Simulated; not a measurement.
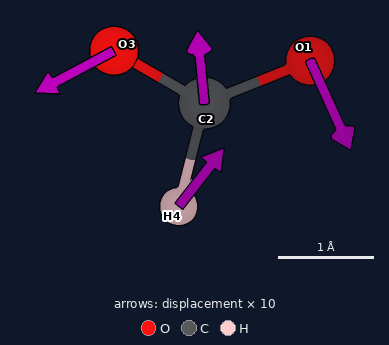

A relaxation of CHO₂ (multiplicity 2) (coarse preliminary run). The starting structure is drawn; purple arrows show the displacements, magnified 10 times. The two geometries are superimposed by the best rigid fit.

Style: ball-and-stick. Shown at a tilt.

The start comes from a force field.

All numbers below come from UKS PBE-D4/def2-SVP. Set-up: force threshold 0.03 eV/Å; at most 200 steps.

What happened in the run?

The atom that moves furthest after the best rigid fit is O1 (0.12 Å). Largest moves by element: O 0.12 Å, C 0.09 Å, H 0.08 Å. Some distances before and after: O1–C2 1.218 → 1.234 Å, C2–H4 1.169 → 1.180 Å. Bond angles that change, for instance: O1–C2–O3 128.3° → 144.6°, O1–C2–H4 120.3° → 107.7°, O3–C2–H4 111.4° → 107.7°. After 4 accepted moves (5 points after the start) the energy has fallen by 34.5 kJ/mol. Largest force component: 2.7 eV/Å at the start, 0.017 eV/Å at the end. The line search rejected the trial step at point 3 of the run, counted from 0.

Run time: the run behind this (4 atoms in its input) took 4.2 s of wall time on 2 threads (processor not recorded). The program was a development build.
